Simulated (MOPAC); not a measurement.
**MNDOD run of CH4BBrO (SMILES CB(O)Br)**

Aim: the adiabatic ionisation energy of CH4BBrO at MNDOD, from 2 runs. 

The results are computed with MOPAC 23.2.5.

7 further runs of the same task are left out: 7 set aside as unsound or not needed.

### 1 The structure to begin with

The species is CH4BBrO (8 atoms), meant as a singlet with charge 0. SMILES: `CB(O)Br`. All atoms were displaced at random from a relaxed shape. The run starts from this shape.

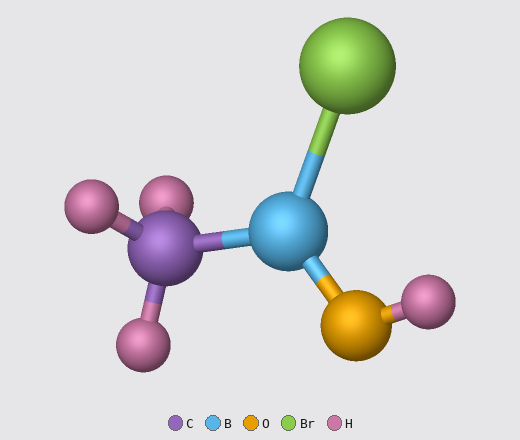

Viewed from a chosen angle; carbon purple, boron blue, oxygen amber, bromine green, hydrogen pink.

### 2 A geometry optimisation at MNDOD

Input file job.mop:

```
MNDOD CHARGE=0 GRADIENTS DISP BONDS CYCLES=300 GNORM=0.05 AUX(PRECISION=6) THREADS=1
CH4BBrO charge 0

C     -0.152010     1.015920    -0.010119
B      0.056631    -0.514757    -0.051726
O      0.701960    -1.190288     0.919685
Br    -0.605636    -1.527095    -1.600373
H      0.263001     1.455890     0.908058
H      0.309202     1.508022    -0.850258
H     -1.216852     1.265116    -0.087575
H      0.747142    -2.108456     0.766318
```

Run with:

```
$ mopac job.mop
```

job.out:

```text
MOPAC v23.2.5
MNDOD CALCULATION RESULTS

 *  MNDOD      - The MNDOD Hamiltonian to be used
 *
 *
 *
 *                 CHARGE ON SYSTEM = 0
 *
 *
 *
 *  THREADS=1  - MULTI-THREADING NOT USED
 *  CYCLES=    - DO A MAXIMUM OF 300 STEPS
 *  GNORM      - EXIT WHEN GRADIENT NORM DROPS BELOW 0.050
 *  AUX        - OUTPUT AUXILIARY INFORMATION
 *  GRADIENTS  - ALL GRADIENTS TO BE PRINTED
 *  DISP       - PRINT DISPERSION AND HYDROGEN BOND ENERGIES
 *  BONDS      - FINAL BOND-ORDER MATRIX TO BE PRINTED
MNDOD CHARGE=0 GRADIENTS DISP BONDS CYCLES=300 GNORM=0.05 AUX(PRECISION=6) THREADS=1
 CH4BBrO charge 0

   ATOM   CHEMICAL          X               Y               Z
  NUMBER   SYMBOL      (ANGSTROMS)     (ANGSTROMS)     (ANGSTROMS)

     1       C         -0.15201000  *   1.01592000  *  -0.01011900  *
     2       B          0.05663100  *  -0.51475700  *  -0.05172600  *
     3       O          0.70196000  *  -1.19028800  *   0.91968500  *
     4      Br         -0.60563600  *  -1.52709500  *  -1.60037300  *
     5       H          0.26300100  *   1.45589000  *   0.90805800  *
     6       H          0.30920200  *   1.50802200  *  -0.85025800  *
     7       H         -1.21685200  *   1.26511600  *  -0.08757500  *
     8       H          0.74714200  *  -2.10845600  *   0.76631800  *

          CARTESIAN COORDINATES

    NO.       ATOM           X           Y           Z

     1         C         -0.1520      1.0159     -0.0101
     2         B          0.0566     -0.5148     -0.0517
     3         O          0.7020     -1.1903      0.9197
     4        Br         -0.6056     -1.5271     -1.6004
     5         H          0.2630      1.4559      0.9081
     6         H          0.3092      1.5080     -0.8503
     7         H         -1.2169      1.2651     -0.0876
     8         H          0.7471     -2.1085      0.7663

           Empirical Formula: C H4 O B Br  =     8 atoms

      MOLECULAR POINT GROUP   :   Cs

      RHF CALCULATION, NO. OF DOUBLY OCCUPIED LEVELS = 12

          Geometry optimization using EF

          DIAGONAL MATRIX USED AS START HESSIAN

 CYCLE:     1 TIME:   0.000 TIME LEFT:  2.00D  GRAD.:    65.699 HEAT: -111.1016
 CYCLE:     2 TIME:   0.004 TIME LEFT:  2.00D  GRAD.:    45.014 HEAT: -112.5253
 CYCLE:     3 TIME:   0.000 TIME LEFT:  2.00D  GRAD.:    28.434 HEAT: -113.1302
 CYCLE:     4 TIME:   0.000 TIME LEFT:  2.00D  GRAD.:    36.852 HEAT: -113.2462
 CYCLE:     5 TIME:   0.004 TIME LEFT:  2.00D  GRAD.:    17.974 HEAT: -113.5274
 CYCLE:     6 TIME:   0.004 TIME LEFT:  2.00D  GRAD.:    11.653 HEAT: -113.6158
 CYCLE:     7 TIME:   0.000 TIME LEFT:  2.00D  GRAD.:     9.500 HEAT: -113.6531
 CYCLE:     8 TIME:   0.000 TIME LEFT:  2.00D  GRAD.:     8.339 HEAT: -113.6895
 CYCLE:     9 TIME:   0.000 TIME LEFT:  2.00D  GRAD.:    10.471 HEAT: -113.6950
 CYCLE:    10 TIME:   0.004 TIME LEFT:  2.00D  GRAD.:     4.543 HEAT: -113.7371
 CYCLE:    11 TIME:   0.000 TIME LEFT:  2.00D  GRAD.:     2.288 HEAT: -113.7482
 CYCLE:    12 TIME:   0.000 TIME LEFT:  2.00D  GRAD.:     2.108 HEAT: -113.7572
 CYCLE:    13 TIME:   0.000 TIME LEFT:  2.00D  GRAD.:     1.307 HEAT: -113.7633
 CYCLE:    14 TIME:   0.004 TIME LEFT:  2.00D  GRAD.:     0.965 HEAT: -113.7654
 CYCLE:    15 TIME:   0.000 TIME LEFT:  2.00D  GRAD.:     0.840 HEAT: -113.7673
 CYCLE:    16 TIME:   0.000 TIME LEFT:  2.00D  GRAD.:     0.718 HEAT: -113.7684
 CYCLE:    17 TIME:   0.000 TIME LEFT:  2.00D  GRAD.:     0.495 HEAT: -113.7692
 CYCLE:    18 TIME:   0.004 TIME LEFT:  2.00D  GRAD.:     0.340 HEAT: -113.7696
 CYCLE:    19 TIME:   0.000 TIME LEFT:  2.00D  GRAD.:     0.234 HEAT: -113.7697
 CYCLE:    20 TIME:   0.004 TIME LEFT:  2.00D  GRAD.:     0.188 HEAT: -113.7698
 CYCLE:    21 TIME:   0.000 TIME LEFT:  2.00D  GRAD.:     0.165 HEAT: -113.7698
 CYCLE:    22 TIME:   0.000 TIME LEFT:  2.00D  GRAD.:     0.139 HEAT: -113.7699
 CYCLE:    23 TIME:   0.000 TIME LEFT:  2.00D  GRAD.:     0.085 HEAT: -113.7699
 CYCLE:    24 TIME:   0.004 TIME LEFT:  2.00D  GRAD.:     0.046 HEAT: -113.7700

     GRADIENT =  0.04583 IS LESS THAN CUTOFF =  0.05000

 -------------------------------------------------------------------------------
 MNDOD CHARGE=0 GRADIENTS DISP BONDS CYCLES=300 GNORM=0.05 AUX(PRECISION=6) THREADS=1
 CH4BBrO charge 0

     GEOMETRY OPTIMISED USING EIGENVECTOR FOLLOWING (EF).
     SCF FIELD WAS ACHIEVED

                              MNDOD CALCULATION

          FINAL HEAT OF FORMATION =       -113.76995 KCAL/MOL =    -476.01349 KJ/MOL

          TOTAL ENERGY            =     -19116.61204 KCAL/MOL = ELECTRONIC ENERGY + CORE-CORE REPULSION
          ENERGY OF ATOMS         =      19002.84209 KCAL/MOL
                              SUM =       -113.76995 KCAL/MOL
          DISPERSION ENERGY       =          0.00000 KCAL/MOL
                              SUM =       -113.76995 KCAL/MOL = FINAL HEAT OF FORMATION

          TOTAL ENERGY            =       -828.95850 EV
          ELECTRONIC ENERGY       =      -2171.05418 EV
          CORE-CORE REPULSION     =       1342.09567 EV
          COSMO AREA              =        111.18 SQUARE ANGSTROMS
          COSMO VOLUME            =         97.02 CUBIC ANGSTROMS

          GRADIENT NORM           =          0.04583          =       0.01620 PER ATOM
          IONIZATION POTENTIAL    =         10.364369 EV
          HOMO LUMO ENERGIES (EV) =        -10.364  0.590
          NO. OF FILLED LEVELS    =         12
          MOLECULAR WEIGHT        =        122.7560         POINT GROUP:  Cs

          MOLECULAR DIMENSIONS (Angstroms)

            Atom       Atom       Distance
            H     8    H     7     4.05012
            H     5   Br     4     3.69835
            H     6    H     7     1.74802

          SCF CALCULATIONS        =         31

          WALL-CLOCK TIME         =      0.035 SECONDS
          COMPUTATION TIME        =      0.032 SECONDS

       FINAL  POINT  AND  DERIVATIVES

   PARAMETER     ATOM    TYPE            VALUE        GRADIENT
      1          1  C    CARTESIAN X    -0.155069     -0.013757  KCAL/ANGSTROM
      2          1  C    CARTESIAN Y     1.013413     -0.001437  KCAL/ANGSTROM
      3          1  C    CARTESIAN Z    -0.013472      0.002603  KCAL/ANGSTROM
      4          2  B    CARTESIAN X     0.054414     -0.004211  KCAL/ANGSTROM
      5          2  B    CARTESIAN Y    -0.537035      0.003779  KCAL/ANGSTROM
      6          2  B    CARTESIAN Z    -0.078401      0.005852  KCAL/ANGSTROM
      7          3  O    CARTESIAN X     0.684127      0.022570  KCAL/ANGSTROM
      8          3  O    CARTESIAN Y    -1.190904      0.012801  KCAL/ANGSTROM
      9          3  O    CARTESIAN Z     0.903889     -0.001366  KCAL/ANGSTROM
     10          4 Br    CARTESIAN X    -0.602894      0.005684  KCAL/ANGSTROM
     11          4 Br    CARTESIAN Y    -1.512781      0.007735  KCAL/ANGSTROM
     12          4 Br    CARTESIAN Z    -1.592962      0.004089  KCAL/ANGSTROM
     13          5  H    CARTESIAN X     0.263052     -0.014270  KCAL/ANGSTROM
     14          5  H    CARTESIAN Y     1.465026      0.003152  KCAL/ANGSTROM
     15          5  H    CARTESIAN Z     0.908764     -0.000630  KCAL/ANGSTROM
     16          6  H    CARTESIAN X     0.336597      0.018631  KCAL/ANGSTROM
     17          6  H    CARTESIAN Y     1.493641     -0.016876  KCAL/ANGSTROM
     18          6  H    CARTESIAN Z    -0.885469     -0.005089  KCAL/ANGSTROM
     19          7  H    CARTESIAN X    -1.239942     -0.006381  KCAL/ANGSTROM
     20          7  H    CARTESIAN Y     1.246573     -0.002115  KCAL/ANGSTROM
     21          7  H    CARTESIAN Z    -0.049443     -0.003718  KCAL/ANGSTROM
     22          8  H    CARTESIAN X     0.807240     -0.008264  KCAL/ANGSTROM
     23          8  H    CARTESIAN Y    -2.128046     -0.007039  KCAL/ANGSTROM
     24          8  H    CARTESIAN Z     0.858576     -0.001740  KCAL/ANGSTROM

   ATOM   CHEMICAL          X               Y               Z
  NUMBER   SYMBOL      (ANGSTROMS)     (ANGSTROMS)     (ANGSTROMS)

     1       C         -0.15506908  *   1.01341274  *  -0.01347217  *
     2       B          0.05441389  *  -0.53703547  *  -0.07840052  *
     3       O          0.68412705  *  -1.19090393  *   0.90388892  *
     4      Br         -0.60289365  *  -1.51278105  *  -1.59296232  *
     5       H          0.26305211  *   1.46502603  *   0.90876423  *
     6       H          0.33659708  *   1.49364069  *  -0.88546909  *
     7       H         -1.23994232  *   1.24657275  *  -0.04944332  *
     8       H          0.80724023  *  -2.12804599  *   0.85857606  *

                             CARTESIAN COORDINATES

   1    C       -0.155069082     1.013412741    -0.013472174
   2    B        0.054413892    -0.537035472    -0.078400523
   3    O        0.684127055    -1.190903930     0.903888922
   4   Br       -0.602893650    -1.512781053    -1.592962324
   5    H        0.263052113     1.465026032     0.908764226
   6    H        0.336597075     1.493640692    -0.885469088
   7    H       -1.239942316     1.246572751    -0.049443323
   8    H        0.807240233    -2.128045991     0.858576055

           Empirical Formula: C H4 O B Br  =     8 atoms

      MOLECULAR POINT GROUP   :   Cs

                  EIGENVALUES
 -42.86589 -31.99793 -22.45109 -21.22882 -16.13579 -15.31483 -15.11189 -13.82952
 -13.63354 -11.89791 -10.57068 -10.36437   0.59002   1.13362   3.32508   4.22228
   4.24507   4.97221   6.21085   7.09315  35.97152  35.98464  36.12433  36.12739
  36.23361

              NET ATOMIC CHARGES AND DIPOLE CONTRIBUTIONS

  ATOM NO.   TYPE          CHARGE      No. of ELECS.   s-Pop       p-Pop       d-Pop
    1          C           0.044703        3.9553     1.20691     2.74839
    2          B          -0.011697        3.0117     1.20197     1.80972
    3          O          -0.201984        6.2020     1.74632     4.45566
    4         Br          -0.103812        7.1038     1.93415     5.15371     0.01595
    5          H           0.010548        0.9895     0.98945
    6          H           0.018102        0.9819     0.98190
    7          H           0.018040        0.9820     0.98196
    8          H           0.226100        0.7739     0.77390
 DIPOLE           X         Y         Z       TOTAL
 POINT-CHG.     0.412     0.158     0.816     0.928
 HYBRID         0.217    -0.381     0.293     0.527
 SUM            0.629    -0.222     1.109     1.294

          ATOMIC ORBITAL ELECTRON POPULATIONS

     Atom    s        px        py        pz      x^2-y^2     xz        z^2       yz        xy
    1  C   1.20691   0.92259   0.90186   0.92394
    2  B   1.20197   0.44830   0.76791   0.59351
    3  O   1.74632   1.65552   1.23938   1.56076
    4 Br   1.93415   1.84794   1.79436   1.51141   0.00211   0.00393   0.00440   0.00433   0.00118
    5  H   0.98945
    6  H   0.98190
    7  H   0.98196
    8  H   0.77390

          BONDING CONTRIBUTION OF EACH M.O.

  1.0758  1.7232  1.3152  1.6839  0.5546  1.5076  1.5415  2.0681  1.5484  1.4377
  0.2341  0.1291 -2.2277 -1.3283 -1.8092 -1.8733 -1.8404 -1.9470 -2.0033 -1.7348
 -0.0029 -0.0048 -0.0173 -0.0051 -0.0251

            (VALENCIES)   BOND ORDERS

     1  C     (3.935)     5  H 0.970     2  B 0.963     7  H 0.960     6  H 0.960     4 Br 0.053     3  O 0.016
                          8  H 0.013

     2  B     (3.381)     3  O 1.341     4 Br 1.017     1  C 0.963     6  H 0.020     7  H 0.020     8  H 0.011

     3  O     (2.376)     2  B 1.341     8  H 0.916     4 Br 0.086     1  C 0.016

     4 Br     (1.179)     2  B 1.017     3  O 0.086     1  C 0.053     5  H 0.011

     5  H     (1.000)     1  C 0.970     4 Br 0.011

     6  H     (1.000)     1  C 0.960     2  B 0.020

     7  H     (1.000)     1  C 0.960     2  B 0.020

     8  H     (0.949)     3  O 0.916     1  C 0.013     2  B 0.011

 *                    *
 * JOB ENDED NORMALLY *
 *                    *

 TOTAL JOB TIME:             0.04 SECONDS

 == MOPAC DONE ==
```

Run time: 0.06 s. Hardware: 1 thread of Intel Xeon 6975P-C (Granite Rapids), shared host.

The path in brief:

| step | energy from the first frame kept (eV) | largest force (eV/Å) |
| --- | --- | --- |
| 0 | 0.0000 | 1.4503 |
| 1 | -0.0617 | 1.2481 |
| 2 | -0.0880 | 0.7473 |
| 3 | -0.0930 | 0.8165 |
| 4 | -0.1052 | 0.4354 |
| 5 | -0.1090 | 0.2675 |
| 6 | -0.1106 | 0.2041 |
| 7 | -0.1122 | 0.2212 |
| 8 | -0.1125 | 0.3057 |
| 9 | -0.1143 | 0.1162 |
| 10 | -0.1148 | 0.0494 |
| 11 | -0.1152 | 0.0444 |
| 12 | -0.1154 | 0.0342 |
| 13 | -0.1155 | 0.0232 |
| 14 | -0.1156 | 0.0160 |
| 15 | -0.1156 | 0.0134 |
| 16 | -0.1157 | 0.0147 |
| 17 | -0.1157 | 0.0110 |
| 18 | -0.1157 | 0.0056 |
| 19 | -0.1157 | 0.0050 |
| 20 | -0.1157 | 0.0042 |
| 21 | -0.1157 | 0.0033 |
| 22 | -0.1157 | 0.0019 |
| 23 | -0.1157 | 0.0011 |

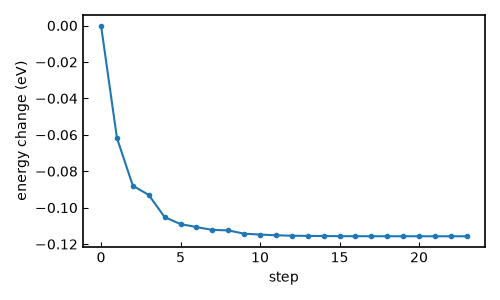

Energy along the run.

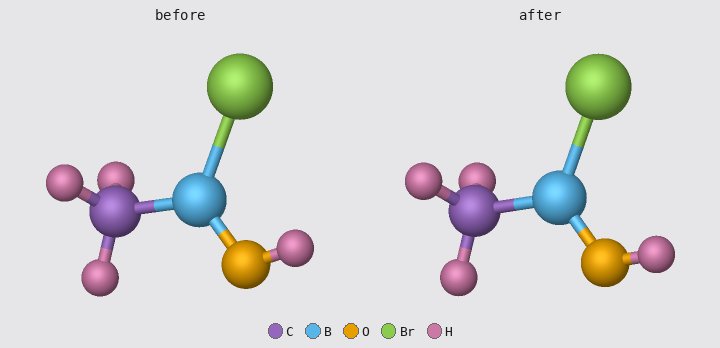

Before and after, at one scale.

After the run. Bond lengths: C1–B2 1.566 Å, B2–O3 1.338 Å, B2–Br4 1.918 Å, C1–H5 1.109 Å, C1–H6 1.110 Å, C1–H7 1.110 Å, O3–H8 0.946 Å. Angles: C1–B2–O3 121.1°, C1–B2–Br4 119.4°, O3–B2–Br4 119.5°, B2–C1–H5 112.8°, B2–C1–H6 109.7°, B2–C1–H7 109.7°, B2–O3–H8 120.7°, H5–C1–H6 108.1°, H5–C1–H7 108.1°, H6–C1–H7 108.4°.

(Continued in part 2 of 2.)
